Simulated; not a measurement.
CH7FO2Si2 (SMILES C[SiH](O)[SiH](O)F)

Input file:

```
crystal:
  periodic: [false, false, false]
  atoms:
    - {symbol: C, position_ang: [-1.353913, 1.541485, -0.603844]}
    - {symbol: Si, position_ang: [-0.564369, -0.140281, -0.656345]}
    - {symbol: O, position_ang: [-1.558903, -1.215325, 0.112809]}
    - {symbol: Si, position_ang: [1.502204, -0.262841, 0.461885]}
    - {symbol: O, position_ang: [1.427468, -1.753749, 1.157476]}
    - {symbol: F, position_ang: [1.626931, 0.859205, 1.605025]}
    - {symbol: H, position_ang: [-1.452747, 1.895957, 0.423919]}
    - {symbol: H, position_ang: [-0.755070, 2.265249, -1.162892]}
    - {symbol: H, position_ang: [-2.348957, 1.504533, -1.054518]}
    - {symbol: H, position_ang: [-0.345816, -0.541849, -2.079067]}
    - {symbol: H, position_ang: [-1.118839, -1.947328, 0.551103]}
    - {symbol: H, position_ang: [2.756882, -0.128555, -0.330048]}
    - {symbol: H, position_ang: [2.205429, -2.111200, 1.589299]}
basis:
  gaussian: {orbitals: def2-TZVPP}
hamiltonian: {xc: pbe0, dispersion: d4}
output: {orbitals: {seedname: orbitals}}
```

Run with:

```sh
dft run in.yaml --threads 2 --pin off --events-out ev --progress --plain --max-ram 32768MiB --backend cpu
```

Geometry: PBE0-D4/def2-TZVP.

These are results of an electronic-structure code, RKS PBE0-D4/def2-TZVPP, not measurements.

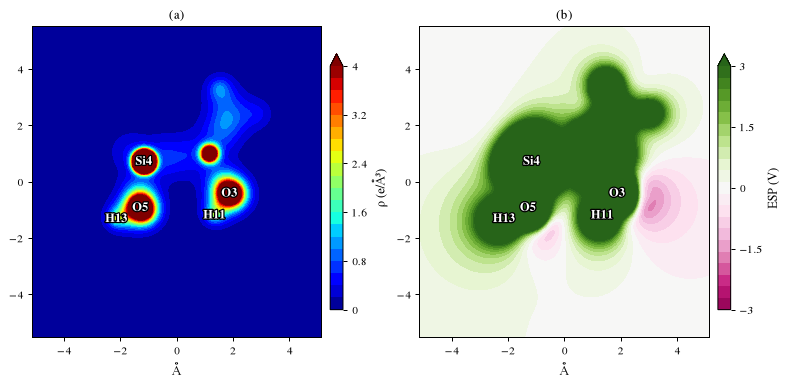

Figure 1. (a) electron density; (b) molecular electrostatic potential on the plane of atoms Si4, O5 and H13.

What does the map show?

Answer.
- The plane passes through O, Si and H nuclei.
- Si–O (1.65 Å): ρ is about 1.2 e/Å³ halfway.
- O–H (0.96 Å): the density is about 3.8 e/Å³ at the midpoint.
- In this plane, outside the dense part of the molecule, the potential is most negative (−1.6 V) near O3.

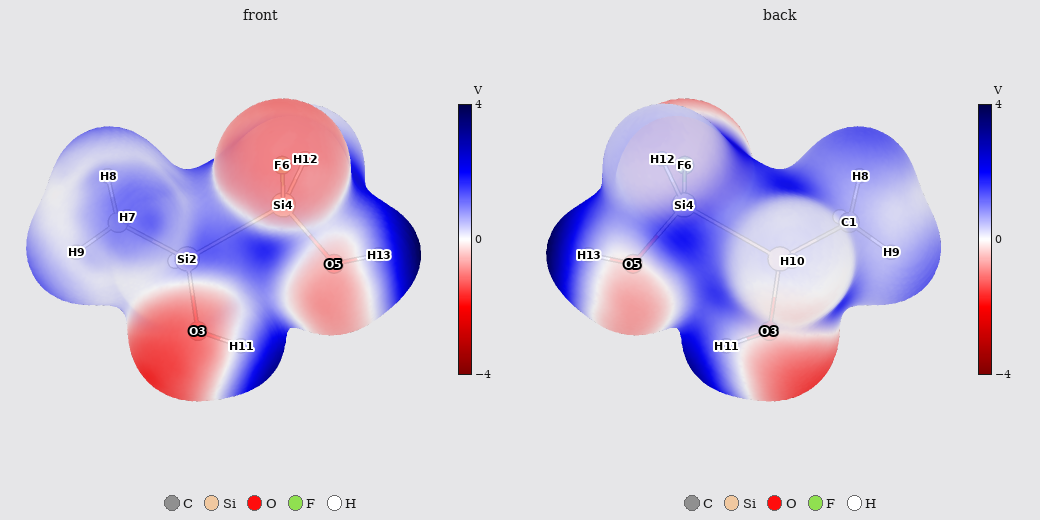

Figure 2. The electrostatic potential painted on the density surface at 0.004 e/bohr³, seen from the front and from behind; red is negative and blue positive.

Describe the electrostatic potential map.

Answer. The most negative region (about −1.6 V, or −37 kcal/mol for a unit charge) lies over O3, the most positive (about +3.7 V, or +85 kcal/mol for a unit charge) over H13. O3 is a likely acceptor of a hydrogen bond.

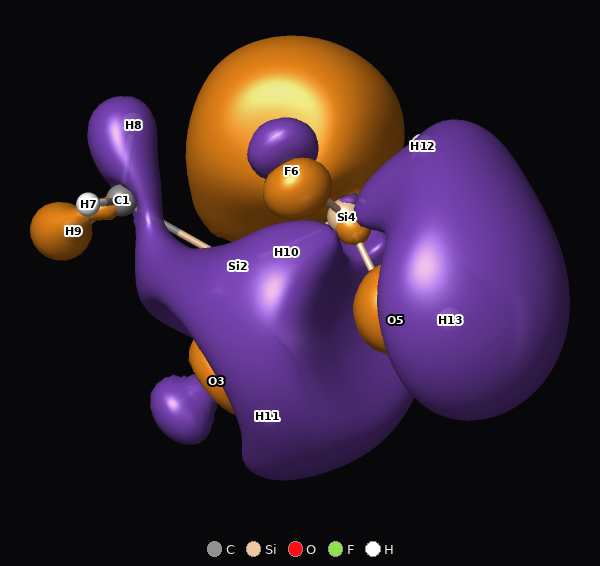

Figure 3. The LUMO at ±0.06 Å⁻³ᐟ² (orange and purple are the two phases), seen at a tilt.

Where does this orbital lie, and at what energy?

Answer. By Hirshfeld shares it lies mainly on Si4 (about 30 %), Si2 (about 25 %), H13 (about 10 %), O5 (about 10 %) and O3 (about 5 %). Its energy is −0.45 eV.

The PBE0-D4/def2-TZVPP single point behind this (13 atoms in its input) took 9 s of wall time on 2 threads (processor not recorded). The program was a development build.
